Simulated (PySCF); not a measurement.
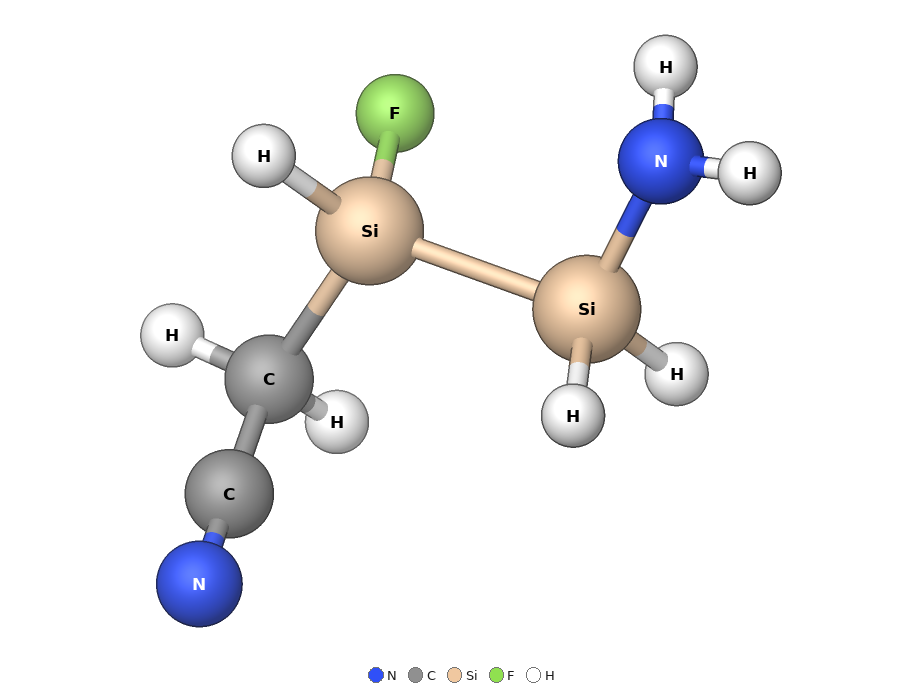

The computed structure is the end point of a GFN2-xTB optimisation. No frequency run is at hand to confirm it as a minimum. Level of theory: PBE0/pcSseg-1, gas phase (PySCF 2.14.0).

Computed properties:

The species is C₂H₇FN₂Si₂ (`N#CC[Si@H](F)[SiH2]N`).
- dipole moment: 3.74 D
- HOMO energy (Kohn–Sham orbital): −7.74 eV
- LUMO energy (Kohn–Sham orbital): −0.99 eV
- HOMO–LUMO gap: 6.75 eV

The geometry is semi-empirical. Around Si such bond lengths and angles can be off by a tenth of an ångström or more and by several degrees, and values that hang on the shape move with them.

Run time: the PBE0/pcSseg-1 NMR shielding run behind this (14 atoms in its input) took 40 s on one thread of Arm Neoverse N1, with a peak memory of 0.75 GiB. The host was shared, so the time is rough.
